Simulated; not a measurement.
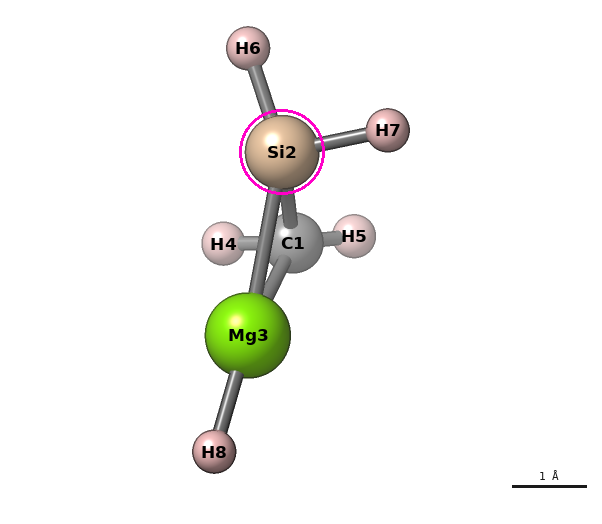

Orthographic view. Distant atoms are faded towards the background colour. State: charge −1, singlet. Computed geometry: PBE0-D4/def2-TZVPD optimisation. No frequency run is at hand to confirm it as a minimum.

Which atoms are bonded to the circled atom?

Answer. The circled atom is Si2; it is bonded to C1, Mg3, H6, H7.

Which two atoms are farthest apart in space?

Answer. H6 and H8, 5.62 Å.

Of C1 and Si2, which is nearer the viewer?

Answer. Si2; the bond to C1 points away from the viewer, so it looks shorter than its 1.90 Å.

The PBE0-D4/def2-TZVPD relaxation behind this (8 atoms in its input) took 79 s of wall time on 2 threads of Arm Neoverse V1. The host was shared, so the time is rough. The program was a development build.
